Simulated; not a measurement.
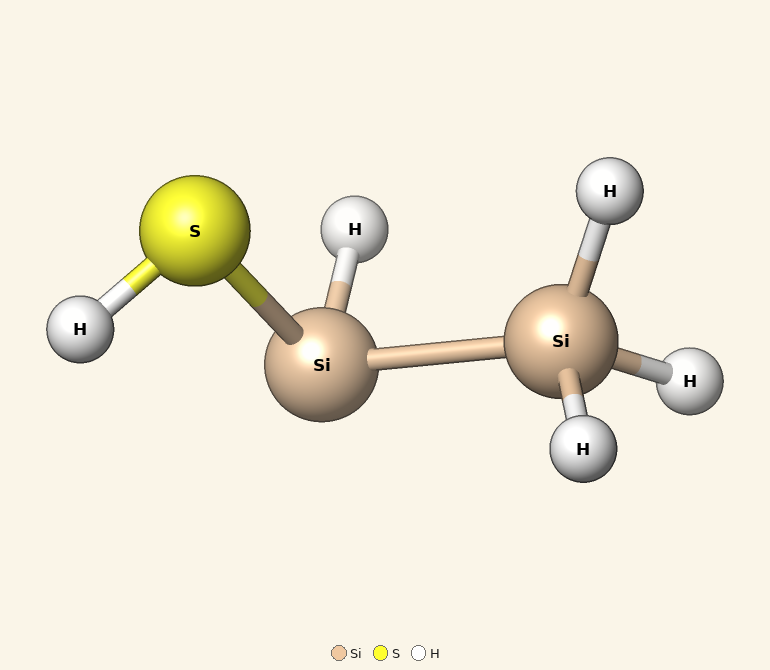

Ball-and-stick drawing of a structure. Every bond is drawn as one stick, whatever its order.

The species has charge −1 and is a spin singlet. The geometry was computed by an optimisation with PBE0-D4/def2-TZVPD. No frequency run is at hand to confirm it as a minimum.

**Which formula does it have?**

H5SSi2(-), 8 atoms: 5 hydrogen, 1 sulfur and 2 silicon.

**Name functional groups in it.**

Among them: Si–H bond.

The PBE0-D4/def2-TZVPD relaxation behind this (8 atoms in its input) took 55 s of wall time on 2 threads of Arm Neoverse V2. The host was shared with other jobs. The program was a development build.
